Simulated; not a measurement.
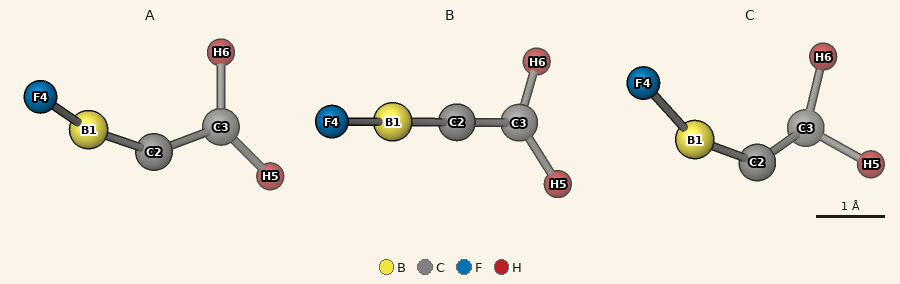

3 geometries from one relaxation of C$_{2}$H$_{2}$BF, in shuffled order. Style: ball-and-stick. Shown from a free direction.



Computed with an electronic-structure code, RKS PBE-D4/def2-SVP. Set-up: force threshold 0.03 eV/Å; at most 250 steps.

Q: Put them in the order of the run, from the start to the converged end.

A: C, A, B. They are steps 0, 2, 7, at +2.013 eV, +0.444 eV relative to the last. The energy falls by 2.013 eV in 7 geometry steps. Largest force component: 3.9 eV/Å at the start, 0.011 eV/Å at the end. The largest moves after the best rigid fit, 0.61 Å, are those of C2 and F4. Largest moves by element: F 0.61 Å, C 0.60 Å, H 0.53 Å, B 0.27 Å. Near-neighbour distances that change, for instance: B1–F4 1.440 → 1.302 Å, C2–C3 1.421 → 1.332 Å, B1–C2 1.411 → 1.371 Å, C3–H6 1.100 → 1.111 Å. Bond angles that change, for instance: B1–C2–C3 143.7° → 179.9°, C2–B1–F4 158.3° → 179.8°, C2–C3–H5 107.2° → 122.6°.

Cost: the run behind this (6 atoms in its input) needed 12 s of wall time on 2 threads of Intel Xeon Platinum 8259CL. Command: `dft run in.yaml --threads 2 --pin off --events-out ev --progress --plain --max-ram 4352MiB`. The host was shared, and the program was a development build.
